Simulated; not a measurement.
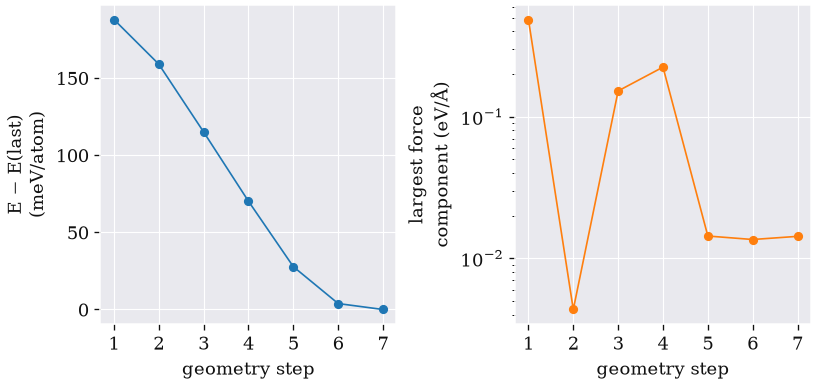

Source: calculation with the program.

History of a geometry optimisation. The volume is held, while cell shape and atoms may move. A closing SCF on a freshly chosen basis isn't drawn.

```
crystal:
  lattice:
    - [-2.2547938167, 2.2547938167, 5.5187035039]
    - [2.2547938167, -2.2547938167, 5.5187035039]
    - [2.2547938167, 2.2547938167, -5.5187035039]
  atoms:
    - { symbol: Ac, position: [0.0, 0.0, 0.0] }
    - { symbol: I, position: [0.3353, 0.3353, 0.0] }
    - { symbol: I, position: [0.6647, 0.6647, 0.0] }
basis:
  ecutwfc: 600
  ecutrho_ratio: 5
kpoints:
  mp_grid: { grid: [6, 6, 6] }
hamiltonian:
  xc: pbesol
scf:
  occupations: { method: gaussian, width: 0.05 }
output:
  forces: true
  stress: true
  eigenvalues: true
relax:
  f_tol: 0.04
  max_steps: 40
  cell: { stress_tol: 0.4, fix: [volume] }
```

Question: How did it end, and what did it gain?

Answer: The optimisation met its thresholds at geometry 7, counting the start as the first. The energy fell by about 190 meV/atom from the first step to the last. The largest force component goes from about 0.49 eV/Å at the start to 0.014 eV/Å at the end. The cell changes shape at fixed volume (not drawn): a, b and c change by +18 %, +18 % and +18 %.

Question: By which step was nine tenths of the energy gained?

Answer: By step 6 of 7.

Timing: the PBEsol fixed-volume relaxation behind this (3 atoms in its input) needed 74 s of wall time on 4 threads (processor not recorded). The program was a development build.
